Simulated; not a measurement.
A series of calculations on BH$_{3}$OCl$_{2}$

## 1. Relaxation

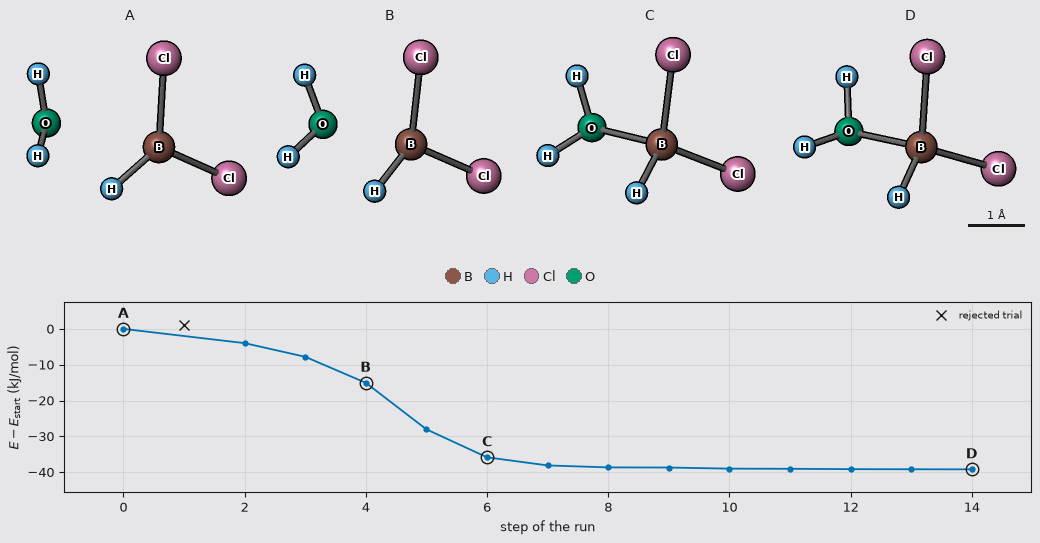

Frames of a relaxation of BH3OCl2, marked on the history of the run. The picture is a ball-and-stick view, seen at a tilt.

The run was meant to prepare an end point of a later path (reaction) calculation, from a guessed geometry; whether the relaxed structure still is that end point isn't judged here.

Theory: RKS PBE-D4/def2-SVP.

Input file:
```yaml
crystal:
  periodic: [false, false, false]
  atoms:
    - { symbol: B, position_ang: [0.070182, 0.283872, -0.083032] }
    - { symbol: H, position_ang: [0.020026, 0.352749, 1.113697] }
    - { symbol: Cl, position_ang: [1.587051, 0.524997, -0.917653] }
    - { symbol: Cl, position_ang: [-1.447176, 0.188426, -0.981341] }
    - { symbol: O, position_ang: [0.162039, -2.182291, 0.742643] }
    - { symbol: H, position_ang: [-0.726908, -2.368053, 0.382159] }
    - { symbol: H, position_ang: [-0.030814, -1.487201, 1.422728] }
basis:
  gaussian: { orbitals: def2-SVP }
hamiltonian:
  xc: pbe
  dispersion: d4
relax:
  f_tol: 0.03
  max_steps: 50
```

Run as
```bash
dft run input.yaml --threads 2 --pin off --max-ram 3072MiB --backend cpu --events-out ev --progress --plain --runs-dir out
```

### Describe the path.

O5 moves most after the best rigid fit: 0.55 Å. By element the largest moves are O 0.55 Å, H 0.52 Å, B 0.37 Å, Cl 0.33 Å. Among the contacts that change: B1–O5 2.602 → 1.697 Å, B1–Cl4 1.766 → 1.847 Å, B1–Cl3 1.748 → 1.804 Å, B1–H2 1.200 → 1.217 Å. New bonds form, among them: B1–O5 (2.60 → 1.70 Å). Bond angles that change, for instance: Cl3–B1–Cl4 120.7° → 115.2°, H2–B1–Cl4 118.3° → 114.2°, H2–B1–Cl3 120.3° → 116.4°. After 13 accepted moves (14 points after the start) the energy has fallen by 39.2 kJ/mol. Largest force component: 0.6 eV/Å at the start, 0.023 eV/Å at the end. The line search rejected the trial step at point 1 of the run, counted from 0. From step 0 to 4: O5 moves most (0.34 Å), energy −15.1 kJ/mol. From step 4 to 6: O and H atoms move most (0.24 Å), energy −20.8 kJ/mol. From step 6 to 14: H6 moves most (0.27 Å), energy −3.36 kJ/mol.

| step | E − E(0), kJ/mol | largest force component, eV/Å | note |
| --- | --- | --- | --- |
| 0 | 0.00 | 0.6043 |  |
| 1 | 1.12 | 2.0814 | rejected |
| 2 | -3.98 | 0.7449 |  |
| 3 | -7.79 | 0.8026 |  |
| 4 | -15.06 | 1.5539 |  |
| 5 | -28.05 | 1.6321 |  |
| 6 | -35.85 | 0.7283 |  |
| 7 | -38.12 | 0.1951 |  |
| 8 | -38.67 | 0.3003 |  |
| 9 | -38.71 | 0.3268 |  |
| 10 | -39.02 | 0.0630 |  |
| 11 | -39.06 | 0.1691 |  |
| 12 | -39.15 | 0.1371 |  |
| 13 | -39.19 | 0.0483 |  |
| 14 | -39.21 | 0.0232 |  |

## 2. Relaxation

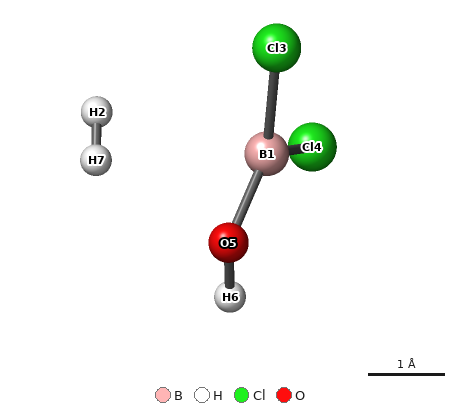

BH$_{3}$OCl$_{2}$, before the relaxation. A ball-and-stick model, seen at a tilt.

The run was meant to prepare an end point of a later path (reaction) calculation, from a guessed geometry; whether the relaxed structure still is that end point isn't judged here.

Theory: RKS PBE-D4/def2-SVP.

Input file:
```yaml
crystal:
  periodic: [false, false, false]
  atoms:
    - { symbol: B, position_ang: [0.074866, -0.568984, -0.45948] }
    - { symbol: H, position_ang: [-0.029388, 0.128801, 1.834252] }
    - { symbol: Cl, position_ang: [1.54917, 0.337357, -0.76433] }
    - { symbol: Cl, position_ang: [-1.505523, 0.14482, -0.839366] }
    - { symbol: O, position_ang: [0.185313, -1.863413, 0.00293] }
    - { symbol: H, position_ang: [-0.693289, -2.278756, 0.089512] }
    - { symbol: H, position_ang: [0.053251, -0.587326, 1.815682] }
basis:
  gaussian: { orbitals: def2-SVP }
hamiltonian:
  xc: pbe
  dispersion: d4
relax:
  f_tol: 0.03
  max_steps: 50
```

Run as
```bash
dft run input.yaml --threads 2 --pin off --max-ram 3072MiB --backend cpu --events-out ev --progress --plain --runs-dir out
```

Question: What does the optimiser find from here?

Answer: The largest move after the best rigid fit is that of Cl3, 1.92 Å. Largest moves by element: Cl 1.92 Å, H 1.47 Å, O 0.66 Å, B 0.53 Å. Some distances before and after: H2–H7 0.721 → 0.771 Å, B1–O5 1.379 → 1.348 Å, B1–Cl4 1.775 → 1.783 Å. Over 36 accepted moves (43 points after the start) the energy falls by 5.99 kcal/mol. Largest force component: 1.9 eV/Å at the start, 0.0039 eV/Å at the end. The line search rejected the trial steps at points 8, 11, 14, 18, 25, 30, 41 of the run, counted from 0. The forces were under the threshold at step 7 (counted from 0), but the run went on from there. Cost: 47 s on 2 threads of Arm Neoverse V2, on a shared host, peak memory 0.14 GiB.

Final geometry:

```xyz
7

B     0.3459   -0.4637   -0.9017
H    -1.0388   -0.6140    2.1478
Cl    1.1365   -0.4417   -2.4740
Cl   -0.8685    0.7817   -0.5107
O     0.6744   -1.4262   -0.0170
H     0.1799   -1.3446    0.8234
H    -0.7950   -1.1791    2.6115
```

After the run, drawn alike:

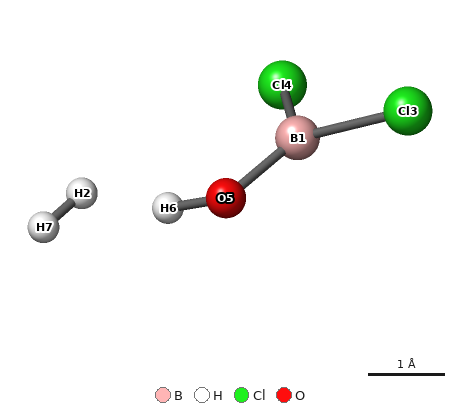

Limits of the set-up: the start holds two separate molecules, 2.2 Å apart at their closest, whose relative position is a soft coordinate.

## 3. Path

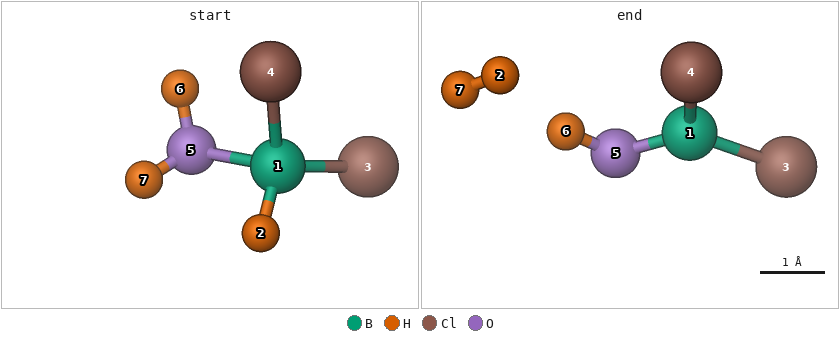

The two relaxed end points of a path for BH3OCl2. A ball-and-stick model, seen from a free direction.

The calculation used RKS PBE-D4/def2-SVP.

Run with 5 movable images; climbing image; force threshold 0.05 eV/Å; iteration limit 60.

Start:
```xyz
7

B     0.0837   -0.0309    0.1028
H     0.0600    0.5829    1.1534
Cl    1.5345    0.2195   -0.9397
Cl   -1.5322   -0.0609   -0.7920
O     0.1834   -1.6434    0.6229
H    -0.4600   -2.0915    0.0219
H    -0.2350   -1.6631    1.5100
```

End:
```xyz
7

B     0.5024   -0.2681   -0.7776
H    -1.3599   -0.9981    1.9127
Cl    1.5466    0.0656   -2.1546
Cl   -0.9608    0.7184   -0.5242
O     0.8294   -1.2683    0.0648
H     0.1854   -1.3663    0.7950
H    -1.1087   -1.5708    2.3630
```

Q: Predict the minimum-energy path and its barrier.

A: Forward barrier 0.90 eV, backward barrier 1.71 eV, with image 1 at the top; the reaction energy is −0.80 eV. Breaking: B1–H2 (1.22 → 1.38 at the top → 3.35 Å), O5–H7 (0.98 → 1.29 at the top → 3.02 Å). Forming: H2–H7 (2.29 → 1.05 at the top → 0.77 Å). The band converged in 24 iterations, with a climbing image at the top.

Energies of the converged images:

| image | path (Å) | E (eV) |
| --- | --- | --- |
| 0 | 0.00 | 0.000 |
| 1 | 1.11 | 0.904 |
| 2 | 2.15 | -0.591 |
| 3 | 3.19 | -0.755 |
| 4 | 4.23 | -0.763 |
| 5 | 5.26 | -0.779 |
| 6 | 6.30 | -0.801 |

The geometry at the top of the path:

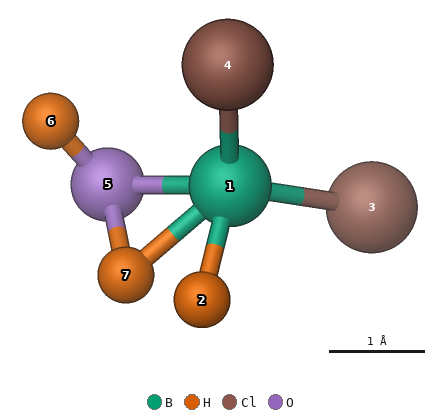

Cost: 120 s on 2 threads of Arm Neoverse V2 (shared host), peak memory 0.14 GiB.
